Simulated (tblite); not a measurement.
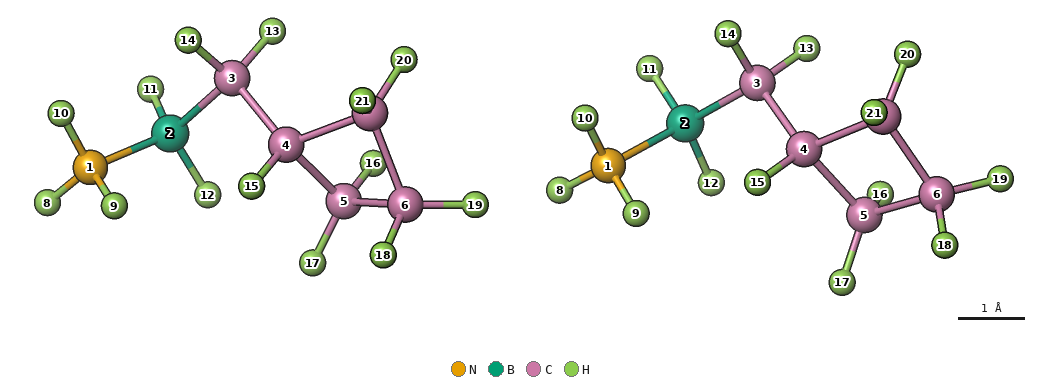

Two geometries of C5H14BN, drawn at one scale. One is the start of a relaxation, the other its converged end. The picture is a ball-and-stick view, seen at a tilt.

All numbers below come from GFN2-xTB geometry optimisation, gas phase (tblite). 

Q: Which of the two is the end point?

A: The right one is the relaxed one. The energy falls by 0.961 eV in 86 geometry steps. The atom that moves furthest after the best rigid fit is an H atom (0.65 Å). By element the largest moves are H 0.65 Å, C 0.27 Å, B 0.25 Å, N 0.05 Å. Some distances before and after: B–N 1.532 → 1.655 Å, C–H 1.130 → 1.089 Å, H–N 1.054 → 1.014 Å, C–C 1.515 → 1.545 Å. Bond angles that change, for instance: B–C–C 105.5° → 115.4°, H–C–H 116.0° → 108.8°, N–B–H 112.2° → 105.4°. Groups turn about C–C by about 20°, B–C by about 20°.

The GFN2-xTB geometry optimisation behind this (21 atoms in its input) took 0.87 s of wall time on one thread of Arm Neoverse N1, with a peak memory of 0.18 GiB. The host was shared with other jobs.
